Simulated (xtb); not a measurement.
# Property calculation of SiH₃O₂F (charge +1)

The run: property calculation of SiH₃O₂F, charge +1, multiplicity 2. Method and program: GFN2-xTB, ALPB solvent furane (xtb 6.7.1).

The geometry was optimised with GFN2-xTB.

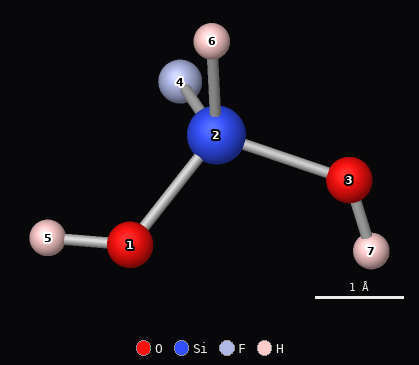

**Figure 1.** The structure (ball-and-stick view, seen on its broad side; atoms are numbered from 1 in the order of the input). Bond lengths as drawn: F–Si 1.61 Å, H–O 0.95 Å, H–Si 1.44 Å and O–Si 1.60 to 1.62 Å.

The input (coord):
```
$coord angs
    -0.1887210     0.5134580    -1.2445140  O
    -0.1660480    -0.3095880     0.1472620  Si
     1.3183410    -0.2906970     0.7515510  O
    -1.1852110     0.4553060     1.1367260  F
    -1.0101690     0.7594410    -1.6591070  H
    -0.5694270    -1.6890770     0.0880400  H
     1.8625360     0.4931570     0.7342430  H
$end
```

File xtb.inp:
```
$gbsa
   gbsagrid=vtight
$end
```

Run as:
```bash
xtb coord --etemp 7000 --iterations 50 --input xtb.inp --alpb furane --fod --chrg 1 -u 1 --gfn 2 --parallel 1 | tee run.log
```

What the program printed:
```
* xtb version 6.7.1
   ID    Z sym.   atoms
    1    8 O      1, 3
    2   14 Si     2
    3    9 F      4
    4    1 H      5-7

           -------------------------------------------------
          |                Calculation Setup                |
           -------------------------------------------------

          program call               : xtb coord --etemp 7000 --iterations 50 --input xtb.inp --alpb furane --fod --chrg 1 -u 1 --gfn 2 --parallel 1
          coordinate file            : coord
          omp threads                :                     1

########################################################################
[WARNING] Please study the warnings concerning your input carefully
-1- readin_getIntValue: could not parse 'vtight'
########################################################################

           -------------------------------------------------
          |                 G F N 2 - x T B                 |
           -------------------------------------------------

      * Hamiltonian:
        H0-scaling (s, p, d)           1.850000    2.230000    2.230000
        zeta-weighting                 0.500000
      * Dispersion:
        s8                             2.700000
        a1                             0.520000
        a2                             5.000000
        s9                             5.000000
      * Repulsion:
        kExp                           1.500000    1.000000
        rExp                           1.000000
      * Coulomb:
        alpha                          2.000000
        third order                    shell-resolved
        anisotropic                    true
        a3                             3.000000
        a5                             4.000000
        cn-shift                       1.200000
        cn-exp                         4.000000
        max-rad                        5.000000

      * Solvation model:               ALPB
        Solvent                        furane
        Parameter file                 internal GFN2-xTB/ALPB
        Dielectric constant                2.9400E+00
        Reference state                gsolv [1 M gas/solution]
        Free energy shift                  1.9866E-03 Eh       1.2466E+00 kcal/mol
        Temperature                        2.9815E+02 K
        Density                            9.3600E-01 kg/L
        Solvent mass                       6.8070E+01 g/mol
        Interaction kernel             P16
        Born radius scaling (c1)           1.2887E+00
        Born radii integrator          GBOBC
        Born offset                        0.0000E+00 a0       0.0000E+00 AA
        H-bond correction              true
        Ion screening                  false
        Surface tension                    1.0000E-05 Eh       1.5569E+01 dyn/cm
        Grid points                               230 per atom

          ...................................................
          :                      SETUP                      :
          :.................................................:
          :  # basis functions                  25          :
          :  # atomic orbitals                  24          :
          :  # shells                           12          :
          :  # electrons                        25          :
          :  max. iterations                    50          :
          :  Hamiltonian                  GFN2-xTB          :
          :  restarted?                      false          :
          :  GBSA solvation                   true          :
          :  PC potential                    false          :
          :  electronic temp.         7000.0000000     K    :
          :  accuracy                    1.0000000          :
          :  -> integral cutoff          0.2500000E+02      :
          :  -> integral neglect         0.1000000E-07      :
          :  -> SCF convergence          0.1000000E-05 Eh   :
          :  -> wf. convergence          0.1000000E-03 e    :
          :  Broyden damping             0.4000000          :
          :  net charge                          1          :
          :  unpaired electrons                  1          :
          ...................................................

 iter      E             dE          RMSdq      gap      omega  full diag
   1    -15.8589973 -0.158590E+02  0.688E+00    8.96       0.0  T
   2    -15.8949663 -0.359690E-01  0.354E+00    8.48       1.0  T
   3    -15.8973250 -0.235869E-02  0.121E+00    8.58       1.0  T
   4    -15.9004199 -0.309492E-02  0.537E-01    8.39       1.0  T
   5    -15.8997090  0.710843E-03  0.459E-01    8.57       1.0  T
   6    -15.9008585 -0.114948E-02  0.224E-01    8.42       1.0  T
   7    -15.9011255 -0.267012E-03  0.637E-02    8.48       1.0  T
   8    -15.9011375 -0.119748E-04  0.415E-02    8.46       1.0  T
   9    -15.9011467 -0.922547E-05  0.122E-02    8.47       3.1  T
  10    -15.9011475 -0.746302E-06  0.418E-03    8.47       9.1  T
  11    -15.9011475  0.237100E-07  0.426E-03    8.47       8.9  T
  12    -15.9011476 -0.114723E-06  0.149E-04    8.47     253.3  T
  13    -15.9011476 -0.866027E-10  0.292E-05    8.47    1295.0  T

   *** convergence criteria satisfied after 13 iterations ***

         #    Occupation            Energy/Eh            Energy/eV
      -------------------------------------------------------------
         1        2.0000           -0.9969228             -27.1277
       ...           ...                  ...                  ...
         7        1.9719           -0.6497791             -17.6814
         8        1.9601           -0.6417183             -17.4620
         9        1.9385           -0.6316325             -17.1876
        10        1.9101           -0.6225471             -16.9404
        11        1.8600           -0.6114605             -16.6387
        12        1.8426           -0.6084121             -16.5557
        13        1.5258           -0.5735661             -15.6075 (HOMO)
        14        0.0008           -0.2623326              -7.1384 (LUMO)
        15        0.0007           -0.2573823              -7.0037
        16        0.0001           -0.2025342              -5.5112
        17        0.0000           -0.0778262              -2.1178
        18                         -0.0564288              -1.5355
       ...                                ...                  ...
        24                          0.7984456              21.7268
      -------------------------------------------------------------
                  HL-Gap            0.3112335 Eh            8.4691 eV
             Fermi-level           -0.4952196 Eh          -13.4756 eV

 SCC (total)                   0 d,  0 h,  0 min,  0.003 sec
 SCC setup                      ...        0 min,  0.000 sec (  5.653%)
 Dispersion                     ...        0 min,  0.000 sec (  1.127%)
 classical contributions        ...        0 min,  0.000 sec (  0.271%)
 integral evaluation            ...        0 min,  0.001 sec ( 15.925%)
 iterations                     ...        0 min,  0.002 sec ( 52.048%)
 molecular gradient             ...        0 min,  0.001 sec ( 22.933%)
 printout                       ...        0 min,  0.000 sec (  1.734%)

         :::::::::::::::::::::::::::::::::::::::::::::::::::::
         ::                     SUMMARY                     ::
         :::::::::::::::::::::::::::::::::::::::::::::::::::::
         :: total energy             -15.812373711441 Eh    ::
         :: total w/o Gsasa/hb       -15.812877259189 Eh    ::
         :: gradient norm              0.037619052303 Eh/a0 ::
         :: HOMO-LUMO gap              8.469094876809 eV    ::
         ::.................................................::
         :: SCC energy               -15.901146812484 Eh    ::
         :: -> isotropic ES            0.151501388890 Eh    ::
         :: -> anisotropic ES         -0.002769771919 Eh    ::
         :: -> anisotropic XC         -0.000355705704 Eh    ::
         :: -> dispersion             -0.002309365643 Eh    ::
         :: -> Gsolv                  -0.065143826873 Eh    ::
         ::    -> Gelec               -0.065647374621 Eh    ::
         ::    -> Gsasa               -0.001450448826 Eh    ::
         ::    -> Ghb                 -0.000032608348 Eh    ::
         ::    -> Gshift               0.001986604922 Eh    ::
         :: repulsion energy           0.088773101043 Eh    ::
         :: add. restraining           0.000000000000 Eh    ::
         :: total charge               1.000000000015 e     ::
         :::::::::::::::::::::::::::::::::::::::::::::::::::::

           -------------------------------------------------
          |                Property Printout                |
           -------------------------------------------------

    * Orbital Energies and Occupations

         #    Occupation            Energy/Eh            Energy/eV
      -------------------------------------------------------------
         1        2.0000           -0.9969228             -27.1277
         2        2.0000           -0.8721937             -23.7336
         3        2.0000           -0.8076815             -21.9781
         4        1.9998           -0.7591860             -20.6585
         5        1.9978           -0.7064005             -19.2221
         6        1.9920           -0.6779353             -18.4476
         7        1.9719           -0.6497791             -17.6814
         8        1.9601           -0.6417183             -17.4620
         9        1.9385           -0.6316325             -17.1876
        10        1.9101           -0.6225471             -16.9404
        11        1.8600           -0.6114605             -16.6387
        12        1.8426           -0.6084121             -16.5557
        13        1.5258           -0.5735661             -15.6075 (HOMO)
        14        0.0008           -0.2623326              -7.1384 (LUMO)
        15        0.0007           -0.2573823              -7.0037
        16        0.0001           -0.2025342              -5.5112
        17        0.0000           -0.0778262              -2.1178
        18                         -0.0564288              -1.5355
        19                         -0.0026915              -0.0732
        20                          0.1017841               2.7697
        21                          0.3541893               9.6380
        22                          0.6479771              17.6324
        23                          0.6879530              18.7202
        24                          0.7984456              21.7268
      -------------------------------------------------------------
                  HL-Gap            0.3112335 Eh            8.4691 eV
             Fermi-level           -0.4952196 Eh          -13.4756 eV

     #   Z          covCN         q      C6AA      α(0)
     1   8 O        1.576    -0.288    18.842     5.857
     2  14 Si       3.177     0.675   137.985    24.861
     3   8 O        1.576    -0.283    18.766     5.845
     4   9 F        0.705    -0.118    10.434     3.814
     5   1 H        0.810     0.406     0.473     1.079
     6   1 H        0.924     0.193     1.136     1.667
     7   1 H        0.810     0.416     0.456     1.060

 Mol. C6AA /au·bohr⁶  :        648.011542
 Mol. C8AA /au·bohr⁸  :      24505.070880
 Mol. α(0) /au        :         44.184635

NFOD :     1.0032

 Loewdin FODpop      n(s)   n(p)   n(d)
     1O     0.2161   0.002  0.214  0.000
     2Si    0.1907   0.010  0.099  0.082
     3O     0.2172   0.005  0.212  0.000
     4F     0.2006   0.000  0.200  0.000
     5H     0.0022   0.002  0.000  0.000
     6H     0.1706   0.171  0.000  0.000
     7H     0.0058   0.006  0.000  0.000

Wiberg/Mayer (AO) data.
largest (>0.10) Wiberg bond orders for each atom

 ---------------------------------------------------------------------------
     #   Z sym  total        # sym  WBO       # sym  WBO       # sym  WBO
 ---------------------------------------------------------------------------
     1   8 O    2.139 --     2 Si   1.212     5 H    0.813
     2  14 Si   4.090 --     1 O    1.212     3 O    1.205     4 F    0.995
                             6 H    0.647
     3   8 O    2.111 --     2 Si   1.205     7 H    0.797
     4   9 F    1.100 --     2 Si   0.995
     5   1 H    0.831 --     1 O    0.813
     6   1 H    0.729 --     2 Si   0.647
     7   1 H    0.820 --     3 O    0.797
 ---------------------------------------------------------------------------

Topologies differ in total number of bonds
Writing topology from bond orders to xtbtopo.mol

molecular dipole:
                 x           y           z       tot (Debye)
 q only:       -0.070      -0.265      -0.456
   full:       -0.222      -0.242      -0.475       1.469
molecular quadrupole (traceless):
                xx          xy          yy          xz          yz          zz
 q only:        1.986       2.627      -0.389       5.537      -1.264      -1.597
  q+dip:        2.006       3.638       0.457       6.342      -1.320      -2.463
   full:        2.240       3.539      -0.011       6.477      -1.201      -2.229

 cube_pthr     :   0.050
 cube_step     :   0.400
 cube_boundoffset     :   3.000
 non-zero P (%):   3.385   nmat:      11
 Grid Boundaries (x y z) :
   6.5196829372460563        4.4351354978078721        5.1481008187352941
  -5.2397241898875162       -6.1918929333955202       -6.1352578414406453
 Total # of points       23490
 writing fod.cub
 N    (numint) :  0.633
cpu  time for cube

           -------------------------------------------------
          | TOTAL ENERGY              -15.812373711441 Eh   |
          | GRADIENT NORM               0.037619052303 Eh/α |
          | HOMO-LUMO GAP               8.469094876809 eV   |
           -------------------------------------------------

------------------------------------------------------------------------
------------------------------------------------------------------------
 total:
 *  cpu-time:     0 d,  0 h,  0 min,  0.036 sec
 * ratio c/w:     0.999 speedup
 SCF:
 *  cpu-time:     0 d,  0 h,  0 min,  0.003 sec
 * ratio c/w:     1.000 speedup
```

File fod:
```
0.21606305
    0.19072244
    0.21723350
    0.20055180
    0.00221278
    0.17055840
    0.00580804
```

Standard error:
```
normal termination of xtb
```

Key numbers:

```json
{"quantity": "outcome", "value": "converged"}
{"quantity": "electrons treated", "value": "25"}
{"quantity": "total energy", "value": "−15.812374 hartree"}
{"quantity": "dispersion energy", "value": "−0.002309 hartree"}
{"quantity": "solvation energy", "value": "−0.065144 hartree"}
{"quantity": "basis functions", "value": "25"}
{"quantity": "hardware", "value": "1 thread of AMD EPYC (Zen 5), 176 GiB of memory available, shared host"}
{"quantity": "peak memory", "value": "0.15 GiB"}
```

Remarks:

Settings noted for this run: method = gfn2-xtb; task = fod; x = {"etemp": 7000, "surface_grid": "vtight", "max_iter": 50}; geo = {"prev": 1}; partner = cation; sm = ALPB; solvent = furane. These settings are looser than, or depart from, a standard set-up, so the numbers are not reference values for this system. Notes on the run: -1- readin_getIntValue: could not parse 'vtight'.
